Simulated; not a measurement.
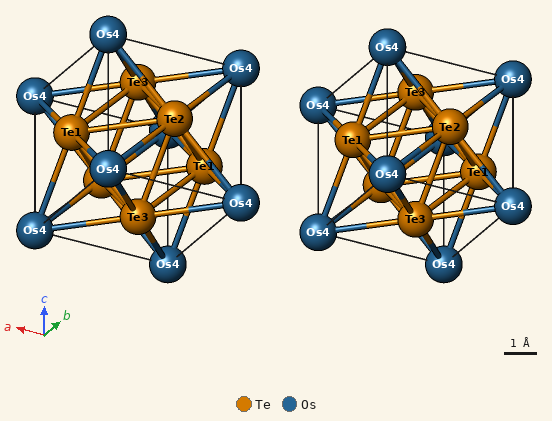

Two geometries of solid Te$_{3}$Os (built on the Cu3Au (L1_2)_221 type) (coarse preliminary run), drawn at one scale. One is the start of a relaxation, the other its converged end. Style: ball-and-stick. Shown: the cell of the calculation, from a free direction.

Computed with an electronic-structure code, DFT PBE, scalar-relativistic, plane waves, PAW. Set-up: plane-wave cutoff 420 eV; k-point mesh 4 × 4 × 4; occupations gaussian; smearing width 0.1 eV; no spin polarisation; cell and atoms relaxed; force threshold 0.04 eV/Å; at most 70 steps.

Which geometry has the lower energy?

Answer. The right one is the relaxed one. Case: Cu3Au (L1_2) type (Pm-3m, No. 221). Over 3 accepted moves (4 points after the start) the energy falls by 154 meV per atom. All forces vanish by symmetry, so only the cell relaxes. The pressure goes from −9.65 to −0.03 GPa. The SCF was repeated once at an unchanged geometry on a basis and grid sized afresh for the cell, which shifted the energy by 0.9 meV per atom at most. The atoms keep their places relative to the cell (all moves are under 0.005 Å). The volume changes by −15.6 %, with a = b = c 4.784 → 4.520 Å (−5.5 %). Among the contacts that change: Te1–Os4 3.383 → 3.196 Å, Te1–Te2 3.383 → 3.196 Å. The space group stays Pm-3m (No. 221). Cost: 12 s on 1 thread of Intel(R) Xeon(R) Platinum 8488C (Sapphire Rapids) (shared host), peak memory 0.42 GiB.
